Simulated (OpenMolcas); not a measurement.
## Geometry relaxation of B$_{2}$O$_{2}$ (part 1 of 3)

System: B$_{2}$O$_{2}$ (diboron dioxide), SMILES O=BB=O.
Method: CASSCF/ANO-RCC-VDZP, DKH2 (OpenMolcas 26.06).

The geometry comes from this level: PBE0-D4/def2-TZVP.

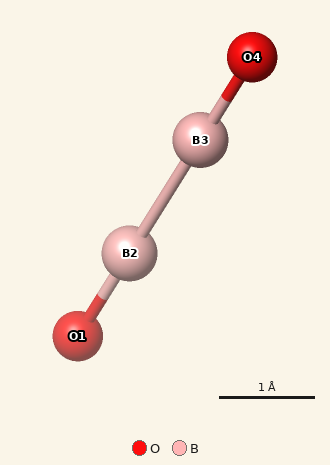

**Figure 1.** The starting structure (ball-and-stick view, seen at an oblique angle; atoms are numbered from 1 in the order of the input). Bond lengths as drawn: B–B 1.64 Å and B–O 1.20 Å.

Input file:
```
&GATEWAY
Coord
4
angstrom
O       -0.743090       0.459760       1.817650
B       -0.302300       0.187070       0.739120
B        0.302150      -0.186920      -0.739220
O        0.743230      -0.459920      -1.817550
Basis=ANO-RCC-VDZP
Group=NoSym
>>> COPY $CurrDir/step2.RasOrb $Project.RasOrb
>>> EXPORT MOLCAS_MAXITER=40
>>> Do While
&SEWARD
&RASSCF
FileOrb=$Project.RasOrb
Spin=1
Nactel=2 0 0
Inactive=12
Ras2=2
OrbListing=Nothing
OrbAppear=Compact
&SLAPAF
>>> EndDo
```

Hardware: 1 thread of Arm Neoverse V1, 24 GiB of memory available, shared host.

Command:
```bash
export MOLCAS_MEM=1860
pymolcas step5.input > step5.log
```

Log:
```
--- Start Module: gateway ---

                                              &GATEWAY

                       available to each process: 1.9 GB of memory, 1 thread

++    Symmetry information:
      ---------------------

                    Character Table for C1

                             E
                    a        1  x, y, xy, Rz, z, xz, Ry, yz, Rx, I
--

++    Basis set information:
      ----------------------

      Basis set label: O.ANO-RCC...3S2P1D.

      Electronic valence basis set:
      ------------------
      Associated Effective Charge   8.000000 au
      Associated Actual Charge      8.000000 au
      Nuclear Model: Point charge

      Shell  nPrim  nBasis  Cartesian Spherical Contaminant
         s      14       3        X
         p       9       2        X
         d       4       1                 X

      Basis set label: B.ANO-RCC...3S2P1D.

      Electronic valence basis set:
      ------------------
      Associated Effective Charge   5.000000 au
      Associated Actual Charge      5.000000 au
      Nuclear Model: Point charge

      Shell  nPrim  nBasis  Cartesian Spherical Contaminant
         s      14       3        X
         p       9       2        X
         d       5       1                 X

      Basis set label: O.ANO-RCC...3S2P1D.

      Electronic valence basis set:
      ------------------
      Associated Effective Charge   8.000000 au
      Associated Actual Charge      8.000000 au
      Nuclear Model: Point charge

      Shell  nPrim  nBasis  Cartesian Spherical Contaminant
         s      14       3        X
         p       9       2        X
         d       4       1                 X
--

++    Molecular structure info:
      -------------------------

                    ************************************************
                    **** Cartesian Coordinates / bohr, angstrom ****
                    ************************************************

     Center  Label                x              y              z                     x              y              z
        1      O1              -1.404237       0.868820       3.434861             -0.743090       0.459760       1.817650
        2      B2              -0.571264       0.353511       1.396734             -0.302300       0.187070       0.739120
        3      B3               0.570981      -0.353228      -1.396923              0.302150      -0.186920      -0.739220
        4      O4               1.404501      -0.869123      -3.434672              0.743230      -0.459920      -1.817550

                    ***************************************
                    *    InterNuclear Distances / bohr    *
                    ***************************************

               1 O1            2 B2            3 B3            4 O4
    1 O1       0.000000
    2 B2       2.261271        0.000000
    3 B3       5.361065        3.099795        0.000000
    4 O4       7.622331        5.361060        2.261266        0.000000

                    *******************************************
                    *    InterNuclear Distances / angstrom    *
                    *******************************************

               1 O1            2 B2            3 B3            4 O4
    1 O1       0.000000
    2 B2       1.196613        0.000000
    3 B3       2.836954        1.640341        0.000000
    4 O4       4.033564        2.836951        1.196610        0.000000
--

            Nuclear Potential Energy             66.76222292 au

--- Stop Module: gateway /rc=_RC_ALL_IS_WELL_ ---

>>> COPY step2.RasOrb step5.RasOrb

>>> EXPORT MOLCAS_MAXITER = 40

--- Start Module: seward ---

                                              &SEWARD

                       available to each process: 1.9 GB of memory, 1 thread

               SEWARD will generate:
                  Multipole Moment integrals up to order  2
                  Kinetic Energy integrals
                  Nuclear Attraction integrals (point charge)
                  One-Electron Hamiltonian integrals
                  Velocity integrals
                  Relativistic Douglas-Kroll-Hess integrals:
                    - Parametrization         : EXP
                    - DKH order of Hamiltonian: 2
                    - DKH order of Properties : 0
                         - multipole moment operators
                         - electric potential operators
                         - contact operators
                  Orbital angular momentum around (  0.0000  -0.0000   0.0000 )
                  Velocity quadrupole around (  0.0000  -0.0000   0.0000 )
                  Atomic mean-field integrals
                  Two-Electron Repulsion integrals

                   Integrals are discarded if absolute value <: 1.00E-14
                   Integral cutoff threshold is set to       <: 1.00E-16

            Nuclear Potential Energy             66.76222292 au

      Basis set specifications :
      Symmetry species         a
      Basis functions           56

--- Stop Module: seward /rc=_RC_ALL_IS_WELL_ ---
--- Module seward spent 3 seconds ---

--- Start Module: rasscf ---

                                              &RASSCF

                       available to each process: 1.9 GB of memory, 1 thread

      Header of the ONEINT file:
      --------------------------

      OrdInt status: non-squared

      Cartesian coordinates in angstrom:
      -----------------------------------------------------
      No.  Label        X            Y            Z
      -----------------------------------------------------
       1   O1        -0.74309000   0.45976000   1.81765000
       2   B2        -0.30230000   0.18707000   0.73912000
       3   B3         0.30215000  -0.18692000  -0.73922000
       4   O4         0.74323000  -0.45992000  -1.81755000
      -----------------------------------------------------
      Nuclear repulsion energy =   66.76222292

++    Wave function specifications:
      -----------------------------

      Number of closed shell electrons          24
      Number of electrons in active shells       2
      Max number of holes in RAS1 space          0
      Max nr of electrons in RAS3 space          0
      Number of inactive orbitals               12
      Number of active orbitals                  2
      Number of secondary orbitals              42
      Spin quantum number                      0.0
      State symmetry                             1
--

++    Orbital specifications:
      -----------------------

      Symmetry species                           1
                                                 a
      Frozen orbitals                            0
      Inactive orbitals                         12
      Active orbitals                            2
      RAS1 orbitals                              0
      RAS2 orbitals                              2
      RAS3 orbitals                              0
      Secondary orbitals                        42
      Deleted orbitals                           0
      Number of basis functions                 56
--

++    CI expansion specifications:
      ----------------------------

      Number of CSFs                             3
      Number of spin combinations                3
      Number of determinants                     4
      Number of root(s) required                 1
      Root chosen for geometry opt.              1
      CI root used                               1

      highest root included in the CI            1
      max. size of the explicit Hamiltonian      3
--

++    Optimization specifications:
      ----------------------------

      RASSCF algorithm: Conventional
      Maximum number of macro iterations       200
      Maximum number of SX iterations          100
      Threshold for RASSCF energy            1.000E-08
      Threshold for max MO rotation          1.000E-01
      Threshold for max BLB element          1.000E-04
      Level shift parameter                  5.000E-01
      Make Quasi-Newton update
--

      The MO-coefficients are taken from the file:
      step5.RasOrb
      Title: RASSCF average (pseudo-natural) orbitals

      Total molecular charge    0.00

      ************************************************************************************************************************
      *                                            Wave function control section                                             *
      ************************************************************************************************************************

                                         RASSCF iterations: Energy and convergence statistics
                                         ----------------------------------------------------

          iter iter root      energy       change     param      element    value   shift minimum  type update hh:mm:ss
 Nr of preliminary CI iterations:   1
        1   1   30    1  -199.34191300    0.00E+00   1.26E-01*   8  29 1  8.93E-02*  0.00   0.00    SX    NO    0:00:00
        2   1   58    1  -199.35576899   -1.39E-02* -9.56E-02    8  14 1  9.02E-02*  0.00   0.00    SX    NO    0:00:00
        3   1   43    1  -199.35933109   -3.56E-03* -5.69E-02    8  14 1 -8.27E-02*  0.00   0.00    SX    NO    0:00:00
        4   1   43    1  -199.36137242   -2.04E-03* -1.41E-01*   8  14 1  7.69E-02*  0.00   0.00    SX    NO    0:00:00
        5   1  101    1  -199.36424368   -2.87E-03*  5.75E-01*   8  14 1 -6.46E-02*  0.00   0.00    SX    NO    0:00:00
        6   1   88    1  -199.38787883   -2.36E-02*  9.81E-02    7  43 1 -2.48E-02*  0.00   0.00    SX    NO    0:00:00
        7   1   25    1  -199.39175459   -3.88E-03*  6.74E-03   11  18 1 -1.60E-02*  0.00   0.82    QN   YES    0:00:00
        8   1   21    1  -199.39221091   -4.56E-04*  1.31E-02    8  15 1  8.92E-03*  0.00   0.70    QN   YES    0:00:00
        9   1   21    1  -199.39244011   -2.29E-04*  6.98E-03   11  18 1  3.61E-03*  0.00   1.11    QN   YES    0:00:00
       10   1   20    1  -199.39250453   -6.44E-05*  3.53E-03    8  15 1  3.16E-03*  0.00   0.90    QN   YES    0:00:00
       11   1   18    1  -199.39255130   -4.68E-05*  2.19E-03    8  15 1  1.82E-03*  0.00   1.16    QN   YES    0:00:00
       12   1   17    1  -199.39257496   -2.37E-05* -1.81E-03    8  15 1  1.21E-03*  0.00   1.10    QN   YES    0:00:00
       13   1   19    1  -199.39258545   -1.05E-05* -9.54E-04   11  18 1  2.60E-04*  0.00   0.94    QN   YES    0:00:00
       14   1   17    1  -199.39258432    1.13E-06* -6.90E-04    8  15 1  1.34E-03*  0.00   0.21    SX   YES    0:00:00
       15   1   15    1  -199.39258697   -2.65E-06*  2.04E-04    7  43 1  3.56E-04*  0.00   0.85    QN   YES    0:00:00
       16   1   14    1  -199.39258698   -1.11E-08* -2.91E-04    8  15 1  3.90E-04*  0.00   0.42    SX   YES    0:00:00
       17   1   15    1  -199.39258730   -3.15E-07*  2.10E-04    7  43 1  1.74E-04*  0.00   0.87    QN   YES    0:00:00
       18   1   13    1  -199.39258733   -3.05E-08* -6.11E-05    8  15 1  1.07E-04*  0.00   0.60    QN   YES    0:00:00
       19   1   12    1  -199.39258736   -3.07E-08*  8.39E-05    5  42 1 -6.08E-05   0.00   1.29    QN   YES    0:00:00
       20   1   11    1  -199.39258738   -2.11E-08*  3.73E-05    7  20 1 -7.26E-06   0.00   1.02    QN   YES    0:00:00
       21   1   10    1  -199.39258738   -1.77E-09   2.54E-04    7  20 1 -1.68E-05   0.00   1.21    QN   YES    0:00:00
      Convergence after 21 iterations
       22   1   10    1  -199.39258737    1.05E-08*  2.54E-04   13  35 1 -3.69E-05   0.00   1.21    QN   YES    0:00:00

      ************************************************************************************************************************
                                                      Wave function printout:
                       occupation of active orbitals, and spin coupling of open shells (u,d: Spin up or down)
      ************************************************************************************************************************

      Note: transformation to natural orbitals
      has been made, which may change the order of the CSFs.

      printout of CI-coefficients larger than  0.05 for root  1
      energy=    -199.392587
      conf/sym  11     Coeff  Weight
             1  20   0.98847 0.97708
             3  02  -0.15139 0.02292

      Natural orbitals and occupation numbers for root  1
      sym 1:   1.954159   0.045841

      ************************************************************************************************************************
      *                                                    Final results                                                     *
      ************************************************************************************************************************

++    Final optimization conditions:
      ------------------------------

      Average CI energy                            -199.39258737
      RASSCF energy for state  1                   -199.39258737
      Super-CI energy                                -0.00000000
      RASSCF energy change                            0.00000001
      Max change in MO coefficients              -3.319E-04
      Max non-diagonal density matrix element     2.539E-04
      Maximum BLB matrix element                 -3.690E-05
      (orbital pair  13,  35 in symmetry   1)
      Norm of electronic gradient            1.730E-04
--

      Final state energy(ies):
      ------------------------

::    RASSCF root number  1 Total energy:   -199.39258737
      Von Neumann Entropy (Root   1) =  0.15754

      Mulliken population analysis for root number:  1
      -----------------------------------------------

++    Molecular charges:
      ------------------

      Mulliken charges per centre
      ---------------------------

                O1      B2      B3      O4
      Total    8.3252  4.6796  4.7236  8.2715

      N-E     -0.3252  0.3204  0.2764 -0.2715

      Total electronic charge=   26.000000

      Total            charge=   -0.000000
--

      Expectation values of various properties for root number:  1
      -----------------------------------------------------------

++    Molecular properties:
      ---------------------
```

Cost: the OpenMolcas run behind this (4 atoms in its input) took 83 s of wall time on one thread of Arm Neoverse V1. The machine was shared, so the time is rough.
